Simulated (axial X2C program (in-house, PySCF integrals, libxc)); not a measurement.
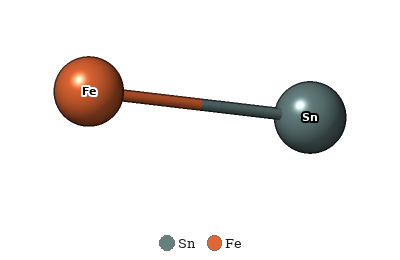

Fig. 1: The molecule at the reference distance of 2.694 Å.

## Relativistic diatomic calculation for SnFe⁺

SnFe⁺. Level asked for: EOM-IP-CCSD, two-component X2C with atomic mean-field Coulomb and Gaunt terms, Sn dyall-cv3z, Fe dyall-cv3z (cores contracted) (axial X2C program (in-house, PySCF integrals, libxc)).

Input file:
```
{"zs": [50, 26], "q": 1, "bas": ["dyall-cv3z", "dyall-cv3z"], "r0": 2.56, "eom": "ip", "rq": 0, "thr": -1.0, "nmax": 95, "grid": [1, 0.96, 1.045, 0.92, 1.09, 1.15]}
```

The line is the task of a batch: nuclear charges, charge, bases, a first guess of the distance and further settings. This report covers the levels named above. The log is that of the reference distance.

Hardware: 1 thread of Arm Neoverse V1, 24 GiB of memory available, shared host.

The run was one of a batch that the task file lists, launched with:
```bash
python <driver script> task.json out
```

Log:
```
two-component X2C + atomic mean field  HF
basis functions 237  fitting functions 1248  grid points 5806
iter        total energy     max residual
   1      -7439.907226475     1.02e+01
   2      -7440.867582865     8.26e+00
   3      -7441.468510048     5.60e+00
   4      -7442.054069310     1.36e+00
   5      -7442.096588869     2.42e-01
   6      -7442.106512590     9.17e-02
   7      -7442.109215291     6.95e-02
   8      -7442.110507633     3.76e-02
   9      -7442.111046237     3.54e-02
  10      -7442.111351412     1.15e-02
  11      -7442.111483902     2.59e-03
  12      -7442.111535015     4.24e-03
  13      -7442.111550948     2.77e-03
  14      -7442.111555854     9.24e-04
  15      -7442.111557870     8.95e-04
  16      -7442.111559041     6.60e-04
  17      -7442.111559673     5.24e-04
  18      -7442.111559954     2.77e-04
  19      -7442.111560050     1.65e-04
  20      -7442.111560087     1.30e-04
  21      -7442.111560110     6.54e-05
  22      -7442.111560129     6.71e-05
  23      -7442.111560141     5.08e-05
  24      -7442.111560146     2.70e-05
  25      -7442.111560147     1.55e-05
  26      -7442.111560148     1.67e-05
  27      -7442.111560148     6.65e-06
  28      -7442.111560148     5.92e-06
  29      -7442.111560148     6.60e-06
  30      -7442.111560148     4.14e-06
  31      -7442.111560148     1.18e-06
converged
one-electron -10748.70714776  Coulomb 3273.78033639  exact exchange -218.67557988  xc functional 0.00000000  nuclear repulsion 255.35648634  atomic mean-field constant -3.86565523
correlated 12  virtual 312  natural virtual 94  E(MP2) -0.294084382  MP2 remainder -0.029998149
iter   CCSD correlation   residual
   1     -0.278710202   1.94e-01
   2     -0.293278258   1.29e-01
   3     -0.301648271   9.82e-02
   4     -0.308711522   7.85e-02
   5     -0.316639096   6.25e-02
   6     -0.322825310   4.80e-02
   7     -0.326319204   3.61e-02
   8     -0.330215544   2.97e-02
   9     -0.333170735   2.40e-02
  10     -0.336356738   1.86e-02
  11     -0.338193075   1.32e-02
  12     -0.339398255   9.29e-03
  13     -0.339841942   7.09e-03
  14     -0.340147480   5.68e-03
  15     -0.340358677   4.70e-03
  16     -0.340487086   3.81e-03
  17     -0.340640273   3.07e-03
  18     -0.340711560   2.41e-03
  19     -0.340744172   2.00e-03
  20     -0.340736673   1.79e-03
  21     -0.340709690   1.62e-03
  22     -0.340646210   1.43e-03
  23     -0.340572485   1.25e-03
  24     -0.340496655   1.09e-03
  25     -0.340451859   9.70e-04
  26     -0.340415582   8.93e-04
  27     -0.340380750   8.20e-04
  28     -0.340350328   7.32e-04
  29     -0.340325699   6.28e-04
  30     -0.340305592   5.42e-04
  31     -0.340298527   4.69e-04
  32     -0.340298422   4.24e-04
  33     -0.340304361   3.83e-04
  34     -0.340322581   3.41e-04
  35     -0.340344687   2.83e-04
  36     -0.340370291   2.29e-04
  37     -0.340386552   1.82e-04
  38     -0.340397572   1.49e-04
  39     -0.340406932   1.31e-04
  40     -0.340416376   1.11e-04
  41     -0.340424311   8.89e-05
  42     -0.340431251   7.40e-05
  43     -0.340435061   6.14e-05
  44     -0.340437513   5.50e-05
  45     -0.340439335   4.99e-05
  46     -0.340439832   4.58e-05
  47     -0.340440330   4.33e-05
  48     -0.340440480   3.95e-05
  49     -0.340440792   3.51e-05
  50     -0.340441083   3.17e-05
  51     -0.340441336   2.91e-05
  52     -0.340441593   2.71e-05
  53     -0.340441549   2.47e-05
  54     -0.340441198   2.20e-05
  55     -0.340440526   1.88e-05
  56     -0.340439762   1.54e-05
  57     -0.340439055   1.29e-05
  58     -0.340438462   1.06e-05
  59     -0.340437952   9.01e-06
  60     -0.340437478   7.57e-06
  61     -0.340437093   6.28e-06
  62     -0.340436705   5.26e-06
  63     -0.340436435   4.33e-06
  64     -0.340436282   3.84e-06
  65     -0.340436129   3.61e-06
  66     -0.340436004   3.39e-06
  67     -0.340435884   3.21e-06
  68     -0.340435803   3.03e-06
  69     -0.340435740   2.85e-06
  70     -0.340435699   2.61e-06
(T) None  T1 0.0869  D1 0.1869  max T2 0.301
```

Outcome:

```tsv
quantity	value
outcome	not converged in a step after the SCF shown
wall time	21 s
peak memory	0.87 GiB
```

Diagnosis:

The SCF whose log is shown converged, but the driver noted: CCSD of the reference did not converge. The run therefore gave no full result. Limits: CCSD of the reference did not converge.
